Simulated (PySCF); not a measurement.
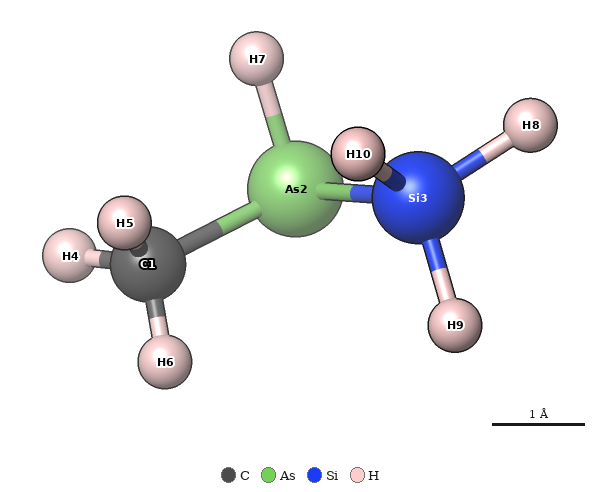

Figure 1. The structure (ball-and-stick view, seen at a tilt; atoms are numbered from 1 in the order of the input).

**Run report: CH7AsSi, excited-state calculation**

System: CH7AsSi.
Method: TDDFT PBE0/6-31G, vertical, gas phase, core orbitals frozen in the response (PySCF 2.14.0).

The geometry comes from this level: GFN2-xTB. It belongs to a series of runs on one base structure; here: PBE0/6-31G; 3 states; grid level 3; guess sap.

**Input file**
```
{"job": {"kind": "uv", "xc": "PBE0", "basis": "6-31G", "nstates": 3, "ntriplets": 2, "tda": false, "scf": {"guess": "sap"}, "grid": 3}, "charge": 0, "multiplicity": 1}
C      1.612021     0.185731     0.141487
As     0.282992    -1.275159     0.034887
Si    -1.608430     0.072528     0.120320
H      2.612142    -0.219352     0.297847
H      1.392025     0.886799     0.944735
H      1.618286     0.730389    -0.803128
H      0.254772    -1.531185     1.521490
H     -2.817978    -0.728820     0.330193
H     -1.762673     0.786597    -1.155186
H     -1.574274     1.097127     1.173591
```

The first line tells a small driver script what to run in PySCF; the rest is the geometry in Å.

Launched with:
```bash
OMP_NUM_THREADS=1 python <driver script> task.json out
```

**Log**
```
final grid: 122384 points
cycle   1  E = -2565.2692321289  dE =  3.221e-01  |g| = 1.970e+00  |ddm| = 4.975e+00
cycle   2  E = -2564.4339123294  dE =  8.353e-01  |g| = 2.794e+00  |ddm| = 5.015e+00
cycle   3  E = -2566.7836482288  dE = -2.350e+00  |g| = 2.429e-01  |ddm| = 2.939e+00
cycle   4  E = -2566.8003513485  dE = -1.670e-02  |g| = 8.834e-02  |ddm| = 4.193e-01
cycle   5  E = -2566.8027761426  dE = -2.425e-03  |g| = 1.729e-02  |ddm| = 1.350e-01
cycle   6  E = -2566.8028639330  dE = -8.779e-05  |g| = 4.784e-03  |ddm| = 3.545e-02
cycle   7  E = -2566.8028721732  dE = -8.240e-06  |g| = 1.348e-03  |ddm| = 1.168e-02
cycle   8  E = -2566.8028726438  dE = -4.706e-07  |g| = 2.090e-04  |ddm| = 2.159e-03
cycle   9  E = -2566.8028726586  dE = -1.482e-08  |g| = 5.556e-05  |ddm| = 4.627e-04
cycle  10  E = -2566.8028726597  dE = -1.110e-09  |g| = 5.297e-06  |ddm| = 9.494e-05
cycle  11  E = -2566.8028726597  dE =  4.547e-13  |g| = 1.131e-06  |ddm| = 1.306e-05
converged SCF energy = -2566.8028726597

Static polarisability (au): isotropic 61.389, principal 50.622 57.397 76.148

Singlet excitations
state   eV       nm        f      main configurations
  1   6.3536    195.1   0.12517   H->L 0.77, H->L+1 0.19
  2   6.6382    186.8   0.17857   H->L+1 0.76, H->L 0.16
  3   7.3785    168.0   0.02351   H->L+2 0.90

Triplet excitations (Tamm-Dancoff, eV): 5.2798 5.5809
```

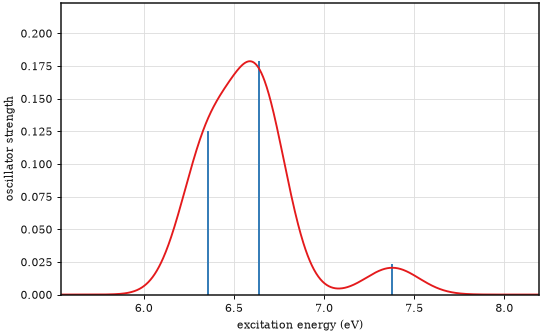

Figure 2. Computed excitations as sticks (degenerate states added up, dark ones marked on the axis), with a Gaussian envelope of 0.35 eV full width at half maximum, scaled to the tallest. Of the 3 states the lowest lies at 6.35 eV (f = 0.125); the strongest line is at 6.64 eV, or 187 nm (f = 0.179).

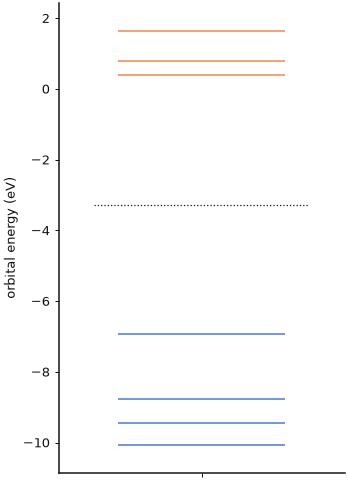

Figure 3. Orbital energies near the frontier; the dotted line parts filled from empty levels, and levels within 0.02 eV of each other stand side by side. Highest filled −6.94 eV, lowest empty 0.39 eV, 7.33 eV apart.

**Summary**

| quantity | value |
| --- | --- |
| outcome | converged |
| total energy | −2566.802873 hartree |
| HOMO | −6.94 eV |
| LUMO | 0.39 eV |
| dipole moment | 1.27 D |
| mean polarisability | 61.39 a.u. |
| lowest singlet excitation | 6.35 eV |
| hardware | 1 CPU thread, shared host |
| wall time | 4.6 s |
| peak memory | 0.43 GiB |

**Remarks**

Settings noted for this run: PBE0/6-31G; 3 states; grid level 3; guess sap. Spin–orbit coupling is left out, which matters for the heavy atoms.

Hardware: one thread of Intel Xeon Platinum 8488C. The machine was shared with other jobs.
